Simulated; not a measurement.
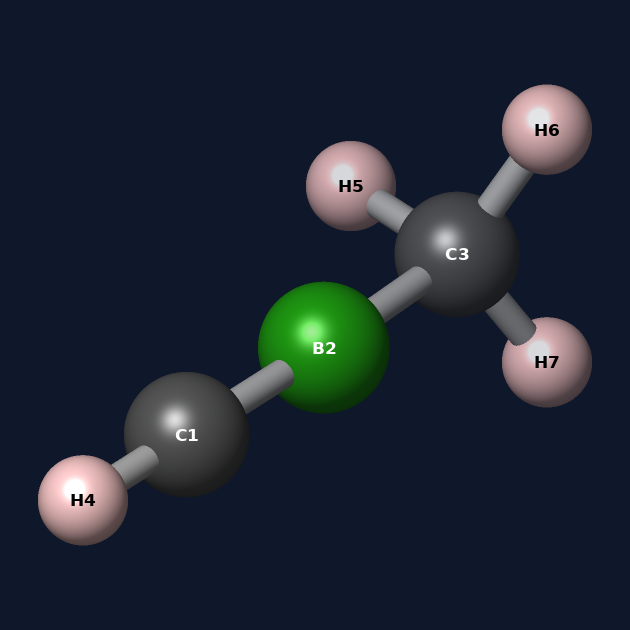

State: charge +1, singlet. The geometry was computed by an optimisation with PBE0-D4/def2-TZVP. No frequency run is at hand to confirm it as a minimum.

List the bonds and their lengths.

```tsv
bond	length (Å)
C1–B2	1.428
C1–H4	1.080
B2–C3	1.473
C3–H5	1.116
C3–H6	1.095
C3–H7	1.095
```

Cost: the PBE0-D4/def2-TZVP run behind this (7 atoms in its input) took 18 s of wall time on 2 threads of Arm Neoverse V2. The host was shared with other jobs. The program was a development build.
